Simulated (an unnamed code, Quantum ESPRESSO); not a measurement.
# Screening and band shifts of 1T-SrClBr, 1 layer, part 4 of 7

How does 1T-SrClBr, 1 layer respond to a gate-like field without added charge?

Quantum ESPRESSO 7.5; plane-wave DFT, LDA, GBRV ultrasoft pseudopotentials; geometry and cross-check by the unnamed code with PAW datasets.

So far. Step 6 (Self-consistent run: field 0.1 V/Å): The dipole goes from 0.0390 to 0.0759 e Å, 0.3698 e Å per V/Å. Step 7 (Electrostatic potential): The slope in the vacuum is 0.100 eV/Å for an applied 0.10 V/Å, as it should be.

**8. Ground state: field 0.2 V/Å**

Contents of f2.in:

```
&control
  prefix = 'f2'
  outdir = './out'
  pseudo_dir = './pseudo'
  calculation = 'scf'
  tprnfor = .true.
  tefield = .true.
  dipfield = .true.
/
&system
  ibrav = 0
  nat = 3
  ntyp = 3
  ecutwfc = 40
  ecutrho = 200
  occupations = 'smearing'
  smearing = 'fd'
  degauss = 0.004
  edir = 3
  emaxpos = 0.97
  eopreg = 0.04
  eamp = 0.00388938
/
&electrons
  conv_thr = 1e-09
  mixing_beta = 0.4
  electron_maxstep = 120
  mixing_mode = 'plain'
  startingpot = 'file'
/
ATOMIC_SPECIES
  Br  79.9040  br_lda_v1.4.uspp.F.UPF
  Sr  87.6200  sr_lda_v1.uspp.F.UPF
  Cl  35.4500  cl_lda_v1.4.uspp.F.UPF
CELL_PARAMETERS angstrom
  4.51643429986796 -0.00000000000000 0.00000000000000
  -2.25821714993398 3.91134683820904 0.00000000000000
  0.00000000000000 0.00000000000000 20.57012226010000
ATOMIC_POSITIONS crystal
  Br  0.666666666667 0.333333333333 0.428105419368
  Sr  -0.000000000000 0.000000000000 0.506692241831
  Cl  0.333333333333 0.666666666667 0.572512601701
K_POINTS automatic
  6 6 1 0 0 0
```

On the command line:

```
$ cp -r out/f0.save out/f2.save
$ OMP_NUM_THREADS=1 mpirun -n 2 pw.x -nk 2 -in f2.in > f2.out
```

Output:

```text
[banner, memory and clock lines left out]
Program PWSCF v.7.5 starts
[...]
number of electrons       =        24.00
     number of Kohn-Sham states=           16
     kinetic-energy cutoff     =      40.0000  Ry
     charge density cutoff     =     200.0000  Ry
[...]
number of k points=    20  Fermi-Dirac smearing, width (Ry)=  0.0040
[...]
Dense  grid:   117109 G-vectors     FFT dimensions: (  40,  40, 180)
[...]
The initial density is read from file :
[...]
negative rho (up, down):  7.972E-02 0.000E+00
[...]
Starting wfcs are   21 randomized atomic wfcs
[...]
negative rho (up, down):  7.975E-02 0.000E+00
[...]
estimated scf accuracy    <       0.00429645 Ry
[...]
negative rho (up, down):  7.978E-02 0.000E+00
[...]
estimated scf accuracy    <       0.00064411 Ry
[...]
negative rho (up, down):  7.978E-02 0.000E+00
[...]
estimated scf accuracy    <       0.00001579 Ry
[...]
negative rho (up, down):  7.976E-02 0.000E+00
[...]
estimated scf accuracy    <       0.00000391 Ry
[...]
negative rho (up, down):  7.974E-02 0.000E+00
[...]
estimated scf accuracy    <       0.00000038 Ry
[...]
negative rho (up, down):  7.973E-02 0.000E+00
[...]
estimated scf accuracy    <       0.00000006 Ry
[...]
negative rho (up, down):  7.973E-02 0.000E+00
[...]
estimated scf accuracy    <          1.4E-09 Ry
[...]
negative rho (up, down):  7.972E-02 0.000E+00
[...]
Computed dipole along edir(3) :
        Dipole                0.2133 Ry au,          0.5421 Debye
        Dipole field          0.0011 Ry au,
        E field amplitude [Ha a.u.]:  3.8894E-03
        Potential amp.        0.2087 Ry
        Total length         37.3170 bohr
[...]
the Fermi energy is    -1.6276 ev
!    total energy              =    -150.54372942 Ry
     estimated scf accuracy    <          5.7E-10 Ry
     smearing contrib. (-TS)   =      -0.00000000 Ry
     internal energy E=F+TS    =    -150.54372942 Ry
[...]
one-electron contribution =    -489.98019402 Ry
     hartree contribution      =     246.56377488 Ry
     xc contribution           =     -53.46055264 Ry
     ewald contribution        =     146.33466821 Ry
     electric field correction =      -0.00142584 Ry
     convergence has been achieved in   8 iterations
     negative rho (up, down):  7.972E-02 0.000E+00
[...]
Total force =     0.020834     Total SCF correction =     0.000093
[...]
```

Read from the output:

```
free energy                          : -2048.2518 eV
dipole along the normal              : 0.1129 e·Å
valence top, on the run's zero       : -5.224 eV
conduction bottom, on the run's zero : -0.1433 eV
gap by band count                    : 5.080 eV
```

The dipole goes from 0.0390 to 0.1129 e Å, 0.3695 e Å per V/Å.

**9. Potential by pp.x**

Contents of f2.pot.in:

```
&inputpp
  prefix = 'f2'
  outdir = './out'
  filplot = 'f2.pot.dat'
  plot_num = 11
/
```

On the command line:

```
$ OMP_NUM_THREADS=1 mpirun -n 2 pp.x -in f2.pot.in > f2.pot.out
```

This step gave:

```
slope of the potential above                                          : 0.2000 eV/Å
upper vacuum line continued to the top atoms, over the valence top    : 7.621 eV
slope of the potential below                                          : 0.2000 eV/Å
lower vacuum line continued to the bottom atoms, over the valence top : 8.183 eV
```

The slope in the vacuum is 0.200 eV/Å for an applied 0.20 V/Å, as it should be.

**10. Band structure: field 0.2 V/Å**

Contents of f2.bands.in:

```
&control
  prefix = 'f2.bands'
  outdir = './out'
  pseudo_dir = './pseudo'
  calculation = 'bands'
  tefield = .true.
  dipfield = .true.
/
&system
  ibrav = 0
  nat = 3
  ntyp = 3
  ecutwfc = 40
  ecutrho = 200
  occupations = 'smearing'
  smearing = 'fd'
  degauss = 0.004
  edir = 3
  emaxpos = 0.97
  eopreg = 0.04
  eamp = 0.00388938
  nbnd = 18
/
&electrons
  conv_thr = 1e-07
  mixing_beta = 0.4
  electron_maxstep = 120
  mixing_mode = 'local-TF'
/
ATOMIC_SPECIES
  Br  79.9040  br_lda_v1.4.uspp.F.UPF
  Sr  87.6200  sr_lda_v1.uspp.F.UPF
  Cl  35.4500  cl_lda_v1.4.uspp.F.UPF
CELL_PARAMETERS angstrom
  4.51643429986796 -0.00000000000000 0.00000000000000
  -2.25821714993398 3.91134683820904 0.00000000000000
  0.00000000000000 0.00000000000000 20.57012226010000
ATOMIC_POSITIONS crystal
  Br  0.666666666667 0.333333333333 0.428105419368
  Sr  -0.000000000000 0.000000000000 0.506692241831
  Cl  0.333333333333 0.666666666667 0.572512601701
K_POINTS crystal_b
4
  0.0000000000 0.0000000000 0.0000000000 14
  0.5000000000 0.0000000000 0.0000000000 14
  0.3333333333 0.3333333333 0.0000000000 14
  0.0000000000 0.0000000000 0.0000000000 1
```

On the command line:

```
$ cp -r out/f2.save out/f2.bands.save
$ cp out/f2.xml out/f2.bands.xml
$ OMP_NUM_THREADS=1 mpirun -n 2 pw.x -nk 2 -in f2.bands.in > f2.bands.out
```

Output:

```text
[banner, memory and clock lines left out]
Program PWSCF v.7.5 starts
[citation notice left out]

[...]
bravais-lattice index     =            0
     lattice parameter (alat)  =       8.5348  a.u.
     unit-cell volume          =    2452.1978 (a.u.)^3
     number of atoms/cell      =            3
     number of atomic types    =            3
     number of electrons       =        24.00
     number of Kohn-Sham states=           18
     kinetic-energy cutoff     =      40.0000  Ry
     charge density cutoff     =     200.0000  Ry
     Exchange-correlation=  SLA  PZ   NOGX NOGC
                           (   1   1   0   0   0   0   0)

[...]
PseudoPot. # 1 for Br read from file:
     ./pseudo/br_lda_v1.4.uspp.F.UPF
     Pseudo is Ultrasoft + core correction, Zval =  7.0
     Generated by new atomic code, or converted to UPF format
     Using radial grid of  879 points,  6 beta functions with:
                l(1) =   0
                l(2) =   0
                l(3) =   1
                l(4) =   1
                l(5) =   2
                l(6) =   2
     Q(r) pseudized with  8 coefficients,  rinner =    1.100   1.100   1.100
                                                       1.100   1.100

     PseudoPot. # 2 for Sr read from file:
     ./pseudo/sr_lda_v1.uspp.F.UPF
     Pseudo is Ultrasoft + core correction, Zval = 10.0
     Generated by new atomic code, or converted to UPF format
     Using radial grid of  883 points,  6 beta functions with:
                l(1) =   0
                l(2) =   0
                l(3) =   1
                l(4) =   1
                l(5) =   2
                l(6) =   2
     Q(r) pseudized with  6 coefficients,  rinner =    1.400   1.400   1.400
                                                       1.400   1.400

     PseudoPot. # 3 for Cl read from file:
     ./pseudo/cl_lda_v1.4.uspp.F.UPF
     Pseudo is Ultrasoft + core correction, Zval =  7.0
     Generated by new atomic code, or converted to UPF format
     Using radial grid of  909 points,  6 beta functions with:
                l(1) =   0
                l(2) =   0
                l(3) =   1
                l(4) =   1
                l(5) =   2
                l(6) =   2
     Q(r) pseudized with  8 coefficients,  rinner =    1.300   1.300   1.300
                                                       1.300   1.300

     atomic species   valence    mass     pseudopotential
     Br                7.00    79.90400     Br( 1.00)
     Sr               10.00    87.62000     Sr( 1.00)
     Cl                7.00    35.45000     Cl( 1.00)

     No symmetry found

[...]
number of k points=    43  Fermi-Dirac smearing, width (Ry)=  0.0040
[...]
Dense  grid:   117109 G-vectors     FFT dimensions: (  40,  40, 180)

     Smooth grid:    83929 G-vectors     FFT dimensions: (  36,  36, 160)

     The potential is recalculated from file :
     ./out/f2.bands.save/charge-density

     negative rho (up, down):  7.972E-02 0.000E+00

     Adding external electric field

     Computed dipole along edir(3) :
        Dipole                0.2133 Ry au,          0.5421 Debye
        Dipole field          0.0011 Ry au,

        E field amplitude [Ha a.u.]:  3.8894E-03
        Potential amp.        0.2087 Ry
        Total length         37.3170 bohr

     Starting wfcs are   21 randomized atomic wfcs

     Band Structure Calculation
     Davidson diagonalization with overlap

     ethr =  4.17E-10,  avg # of iterations = 47.1

     End of band structure calculation

          k = 0.0000 0.0000 0.0000 ( 10501 PWs)   bands (ev):

   -37.8219 -20.0533 -19.8289 -19.8289 -17.7513 -17.2637  -6.5730  -6.3019
    -6.3019  -5.3215  -5.2345  -5.2345  -0.1433   1.0780   1.0780   1.3596
     1.6714   1.9831

          k = 0.0357 0.0206 0.0000 ( 10501 PWs)   bands (ev):

   -37.8218 -20.0517 -19.8337 -19.8293 -17.7453 -17.2661  -6.5701  -6.3067
    -6.2999  -5.3218  -5.2452  -5.2387  -0.1130   1.0475   1.0929   1.3756
     1.6816   1.9860

[...]
```

Numbers from this step:

| Quantity | Value |
| --- | --- |
| valence top, on the run's zero | -5.209 eV |
| gap by band count | 5.065 eV |

Band numbers count within the set of bands kept for display. Electronic bands along the path, in eV, zero at the highest filled level of the SCF mesh; v1 is the highest filled band, c1 the lowest empty one:

| point | v4 | v3 | v2 | v1 | c1 | c2 | c3 | c4 |
| --- | --- | --- | --- | --- | --- | --- | --- | --- |
| Γ | -1.08 | -0.10 | -0.01 | -0.01 | 5.08 | 6.30 | 6.30 | 6.58 |
| M | -0.93 | -0.46 | -0.30 | -0.19 | 5.50 | 7.04 | 7.47 | 7.78 |
| K | -1.00 | -0.46 | -0.41 | -0.25 | 6.46 | 6.46 | 6.85 | 8.12 |
| Γ | -1.08 | -0.10 | -0.01 | -0.01 | 5.08 | 6.30 | 6.30 | 6.58 |

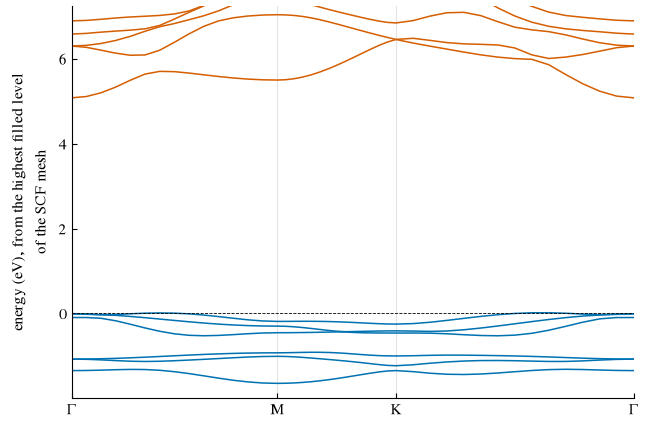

Electronic bands along the path; lines of filled and empty bands in two colours.

Upper empty bands that drop with the field can be states of the vacuum, held by the sawtooth; they depend on the cell's width.

Along this path the valence top lies between K and Γ and the conduction bottom at Γ.

**11. Ground state: field -0.2 V/Å**

f3.in is the input of step 8 with these lines changed:

```diff
@@ -1,3 +1,3 @@
 &control
-  prefix = 'f2'
+  prefix = 'f3'
   outdir = './out'
@@ -21,3 +21,3 @@
   eopreg = 0.04
-  eamp = 0.00388938
+  eamp = -0.00388938
 /
```

On the command line:

```
$ cp -r out/f0.save out/f3.save
$ OMP_NUM_THREADS=1 mpirun -n 2 pw.x -nk 2 -in f3.in > f3.out
```

Output:

```text
[banner, memory and clock lines left out]
Program PWSCF v.7.5 starts
[...]
number of electrons       =        24.00
     number of Kohn-Sham states=           16
     kinetic-energy cutoff     =      40.0000  Ry
     charge density cutoff     =     200.0000  Ry
[...]
number of k points=    20  Fermi-Dirac smearing, width (Ry)=  0.0040
[...]
Dense  grid:   117109 G-vectors     FFT dimensions: (  40,  40, 180)
[...]
The initial density is read from file :
[...]
negative rho (up, down):  7.972E-02 0.000E+00
[...]
Starting wfcs are   21 randomized atomic wfcs
[...]
negative rho (up, down):  7.978E-02 0.000E+00
[...]
estimated scf accuracy    <       0.00451454 Ry
[...]
negative rho (up, down):  7.978E-02 0.000E+00
[...]
estimated scf accuracy    <       0.00074302 Ry
[...]
negative rho (up, down):  7.977E-02 0.000E+00
[...]
estimated scf accuracy    <       0.00002343 Ry
[...]
negative rho (up, down):  7.975E-02 0.000E+00
[...]
estimated scf accuracy    <       0.00000328 Ry
[...]
negative rho (up, down):  7.974E-02 0.000E+00
[...]
estimated scf accuracy    <       0.00000051 Ry
[...]
negative rho (up, down):  7.973E-02 0.000E+00
[...]
estimated scf accuracy    <       0.00000003 Ry
[...]
negative rho (up, down):  7.972E-02 0.000E+00
[...]
estimated scf accuracy    <          1.3E-09 Ry
[...]
negative rho (up, down):  7.972E-02 0.000E+00
[...]
Computed dipole along edir(3) :
        Dipole               -0.0660 Ry au,         -0.1677 Debye
        Dipole field         -0.0003 Ry au,
        E field amplitude [Ha a.u.]: -3.8894E-03
        Potential amp.       -0.2650 Ry
        Total length         37.3170 bohr
[...]
the Fermi energy is    -1.8346 ev
!    total energy              =    -150.54258392 Ry
     estimated scf accuracy    <          2.3E-10 Ry
     smearing contrib. (-TS)   =      -0.00000000 Ry
     internal energy E=F+TS    =    -150.54258392 Ry
[...]
one-electron contribution =    -490.04182046 Ry
     hartree contribution      =     246.62525792 Ry
     xc contribution           =     -53.46019873 Ry
     ewald contribution        =     146.33466821 Ry
     electric field correction =      -0.00049085 Ry
     convergence has been achieved in   8 iterations
     negative rho (up, down):  7.972E-02 0.000E+00
[...]
Total force =     0.021050     Total SCF correction =     0.000047
[...]
```

This step gave:

* free energy: -2048.2362 eV
* Fermi energy: -1.835 eV
* dipole along the normal: -0.03491 e·Å
* valence top, on the run's zero: -5.166 eV
* conduction bottom, on the run's zero: -0.2367 eV
* gap by band count: 4.929 eV

The dipole goes from 0.0390 to -0.0349 e Å, 0.3693 e Å per V/Å.

**12. Potential by pp.x**

Contents of f3.pot.in:

```
&inputpp
  prefix = 'f3'
  outdir = './out'
  filplot = 'f3.pot.dat'
  plot_num = 11
/
```

On the command line:

```
$ OMP_NUM_THREADS=1 mpirun -n 2 pp.x -in f3.pot.in > f3.pot.out
```

Numbers from this step:

* slope of the potential above: -0.2000 eV/Å
* upper vacuum line continued to the top atoms, over the valence top: 7.649 eV
* slope of the potential below: -0.2000 eV/Å
* lower vacuum line continued to the bottom atoms, over the valence top: 7.885 eV

The slope in the vacuum is -0.200 eV/Å for an applied -0.20 V/Å, as it should be.

Each curve counts from the valence top of its own run.

The potential energy (potential at 0 V/Å) oscillates, so the rows of the table below give means over windows of 2.4 Å about each position, cut where the curve ends. Its maxima inside the range that stand out by 2 % of the span (Å: eV): 8.8: 8.67, 11.2: -1.10. Its minima: 8.2: 3.64, 10.4: -9.14, 11.8: -4.56.

The runs together. Potential energy against z; means over each step:

| z (Å) | potential at 0 V/Å (eV) | potential at 0.1 V/Å (eV) | potential at 0.2 V/Å (eV) | potential at -0.2 V/Å (eV) |
| --- | --- | --- | --- | --- |
| 1.20 | 8.03 | 7.37 | 6.69 | 9.36 |
| 3.60 | 8.04 | 7.60 | 7.14 | 8.93 |
| 6.00 | 8.01 | 7.81 | 7.59 | 8.42 |
| 8.40 | 5.46 | 5.43 | 5.39 | 5.51 |
| 10.80 | -4.24 | -4.20 | -4.17 | -4.33 |
| 13.20 | 6.09 | 6.24 | 6.38 | 5.78 |
| 15.60 | 7.64 | 8.02 | 8.38 | 6.88 |
| 18.00 | 7.64 | 8.26 | 8.87 | 6.40 |
| 20.40 | 7.69 | 8.28 | 8.86 | 6.50 |

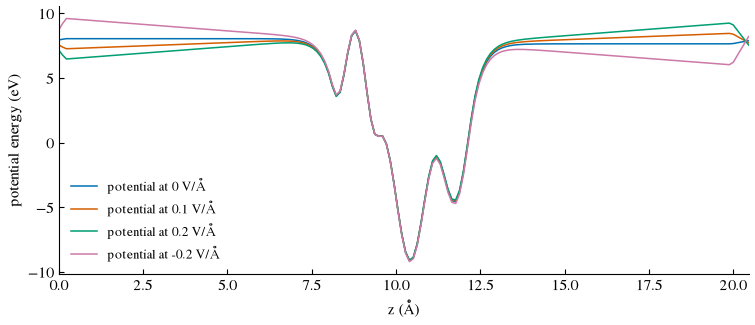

Potential energy, plotted against z.

**13. Band structure: field -0.2 V/Å**

f3.bands.in is the input of step 10 with these lines changed:

```diff
@@ -1,3 +1,3 @@
 &control
-  prefix = 'f2.bands'
+  prefix = 'f3.bands'
   outdir = './out'
@@ -20,3 +20,3 @@
   eopreg = 0.04
-  eamp = 0.00388938
+  eamp = -0.00388938
   nbnd = 18
```

On the command line:

```
$ cp -r out/f3.save out/f3.bands.save
$ cp out/f3.xml out/f3.bands.xml
$ OMP_NUM_THREADS=1 mpirun -n 2 pw.x -nk 2 -in f3.bands.in > f3.bands.out
```

Output:

```text
[banner, memory and clock lines left out]
Program PWSCF v.7.5 starts
[citation notice left out]

[...]
bravais-lattice index     =            0
     lattice parameter (alat)  =       8.5348  a.u.
     unit-cell volume          =    2452.1978 (a.u.)^3
     number of atoms/cell      =            3
     number of atomic types    =            3
     number of electrons       =        24.00
     number of Kohn-Sham states=           18
     kinetic-energy cutoff     =      40.0000  Ry
     charge density cutoff     =     200.0000  Ry
     Exchange-correlation=  SLA  PZ   NOGX NOGC
                           (   1   1   0   0   0   0   0)

[...]
PseudoPot. # 1 for Br read from file:
     ./pseudo/br_lda_v1.4.uspp.F.UPF
     Pseudo is Ultrasoft + core correction, Zval =  7.0
     Generated by new atomic code, or converted to UPF format
     Using radial grid of  879 points,  6 beta functions with:
                l(1) =   0
                l(2) =   0
                l(3) =   1
                l(4) =   1
                l(5) =   2
                l(6) =   2
     Q(r) pseudized with  8 coefficients,  rinner =    1.100   1.100   1.100
                                                       1.100   1.100

     PseudoPot. # 2 for Sr read from file:
     ./pseudo/sr_lda_v1.uspp.F.UPF
     Pseudo is Ultrasoft + core correction, Zval = 10.0
     Generated by new atomic code, or converted to UPF format
     Using radial grid of  883 points,  6 beta functions with:
                l(1) =   0
                l(2) =   0
                l(3) =   1
                l(4) =   1
                l(5) =   2
                l(6) =   2
     Q(r) pseudized with  6 coefficients,  rinner =    1.400   1.400   1.400
                                                       1.400   1.400

     PseudoPot. # 3 for Cl read from file:
     ./pseudo/cl_lda_v1.4.uspp.F.UPF
     Pseudo is Ultrasoft + core correction, Zval =  7.0
     Generated by new atomic code, or converted to UPF format
     Using radial grid of  909 points,  6 beta functions with:
                l(1) =   0
                l(2) =   0
                l(3) =   1
                l(4) =   1
                l(5) =   2
                l(6) =   2
     Q(r) pseudized with  8 coefficients,  rinner =    1.300   1.300   1.300
                                                       1.300   1.300

     atomic species   valence    mass     pseudopotential
     Br                7.00    79.90400     Br( 1.00)
     Sr               10.00    87.62000     Sr( 1.00)
     Cl                7.00    35.45000     Cl( 1.00)

     No symmetry found

[...]
number of k points=    43  Fermi-Dirac smearing, width (Ry)=  0.0040
[...]
Dense  grid:   117109 G-vectors     FFT dimensions: (  40,  40, 180)

     Smooth grid:    83929 G-vectors     FFT dimensions: (  36,  36, 160)

     The potential is recalculated from file :
     ./out/f3.bands.save/charge-density

     negative rho (up, down):  7.972E-02 0.000E+00

     Adding external electric field

     Computed dipole along edir(3) :
        Dipole               -0.0660 Ry au,         -0.1677 Debye
        Dipole field         -0.0003 Ry au,

        E field amplitude [Ha a.u.]: -3.8894E-03
        Potential amp.       -0.2650 Ry
        Total length         37.3170 bohr

     Starting wfcs are   21 randomized atomic wfcs

     Band Structure Calculation
     Davidson diagonalization with overlap

     ethr =  4.17E-10,  avg # of iterations = 47.5

     End of band structure calculation

          k = 0.0000 0.0000 0.0000 ( 10501 PWs)   bands (ev):

   -37.8728 -20.1080 -19.8799 -19.8799 -17.9022 -17.2147  -6.7003  -6.4732
    -6.4732  -5.3009  -5.1660  -5.1660  -0.2366   1.0204   1.0204   1.1966
     1.5996   1.8233

          k = 0.0357 0.0206 0.0000 ( 10501 PWs)   bands (ev):

   -37.8727 -20.1065 -19.8848 -19.8803 -17.8972 -17.2160  -6.6971  -6.4787
    -6.4716  -5.2985  -5.1789  -5.1698  -0.2081   0.9904   1.0353   1.2141
     1.6157   1.8184

[...]
```

Numbers from this step:

```
conduction bottom, on the run's zero : -0.2366 eV
```

Band numbers count within the set of bands kept for display. Electronic bands along the path, in eV, zero at the highest filled level of the SCF mesh; v1 is the highest filled band, c1 the lowest empty one:

| point | v4 | v3 | v2 | v1 | c1 | c2 | c3 | c4 |
| --- | --- | --- | --- | --- | --- | --- | --- | --- |
| Γ | -1.31 | -0.13 | 0.00 | 0.00 | 4.93 | 6.19 | 6.19 | 6.36 |
| M | -1.19 | -0.55 | -0.25 | -0.15 | 5.38 | 6.86 | 7.39 | 7.66 |
| K | -1.16 | -0.54 | -0.42 | -0.20 | 6.30 | 6.31 | 6.76 | 8.01 |
| Γ | -1.31 | -0.13 | 0.00 | 0.00 | 4.93 | 6.19 | 6.19 | 6.36 |

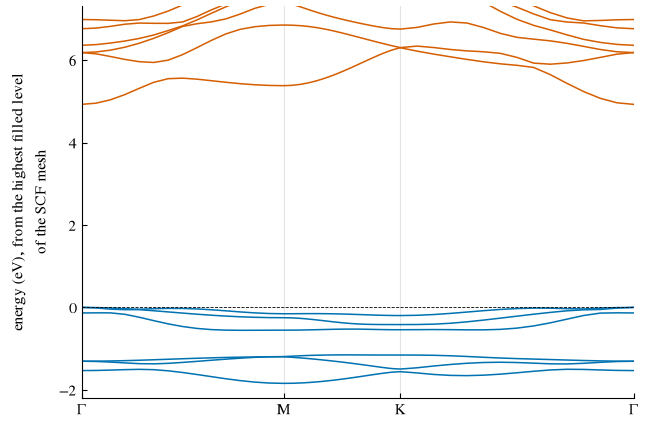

Electronic bands along the path; lines of filled and empty bands in two colours.

Upper empty bands that drop with the field can be states of the vacuum, held by the sawtooth; they depend on the cell's width.

Along this path the valence top lies at Γ and the conduction bottom at Γ.

(Continued in part 5 of 7.)

[Logs are printed without paths, hosts, clocks, repeated set-up lines and the standing remarks that a program may print on its own settings, such as how far it seeks lower states.]

[Hosts, paths, dates, database ids (printed as entryN), source tags and the programs' standing remarks are cut or masked in the printed files.]

[Maps of the electrostatic potential energy from the unnamed code leave out the sawtooth potential of an applied field or a dipole correction, so their vacuum need not be flat; planar profiles and work functions include it.]
